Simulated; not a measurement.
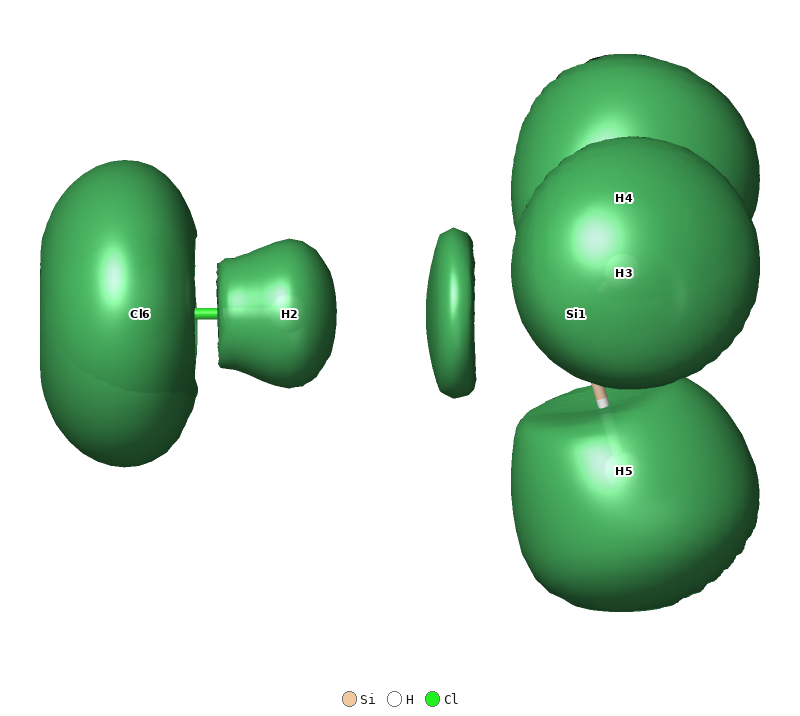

Figure 1: H$_{3}$Si···HCl (doublet). Isosurface of the electron localisation function at 0.8 (green), seen from one side. Only the valence region is drawn (cores and ρ < 0.01 e/Å³ removed).

Computed with an electronic-structure code, UKS PBE0-D4/def2-SVP.

Input file:

```
crystal:
  periodic: [false, false, false]
  atoms:
    - { symbol: Si, position_ang: [0.000355, 0.0, -0.30908] }
    - { symbol: H, position_ang: [-0.001022, 0.0, 2.348903] }
    - { symbol: H, position_ang: [1.442346, 0.0, -0.697257] }
    - { symbol: H, position_ang: [-0.720506, 1.248748, -0.697713] }
    - { symbol: H, position_ang: [-0.720506, -1.248748, -0.697713] }
    - { symbol: Cl, position_ang: [0.000732, 0.0, 3.684259] }
magnetization:
  spin_polarized: true
  initial_magnetization: 1
basis:
  gaussian: { orbitals: def2-SVP }
hamiltonian:
  xc: pbe0
  dispersion: d4
relax:
  f_tol: 0.03
  max_steps: 50
output:
  orbitals: {}
```

Run with:

```sh
dft run input.yaml --threads 2 --pin off --max-ram 3072MiB --backend cpu --events-out ev --progress --plain --runs-dir out
```

The fields are those of the relaxed geometry.

> Where are the electrons localised?

The surface consists of four regions around hydrogen nuclei, one lobe on Si, pointing away from the bonds (non-bonding electrons) and one region wrapped around Cl (its lone pairs, merged into a ring or cap).

Values along some short contacts:
Si1···H2 (2.53 Å): the ELF climbs to about 1 towards the hydrogen, whose own shell it is. Cl–H (1.30 Å): the ELF climbs to about 1 towards the hydrogen.

Run time: the PBE0-D4/def2-SVP relaxation behind this (6 atoms in its input) needed 9.7 s of wall time on 2 threads of Intel Xeon Platinum 8259CL (Skylake/Cascade Lake), with a peak memory of 0.15 GiB. The host was shared with other jobs. The program was a development build.
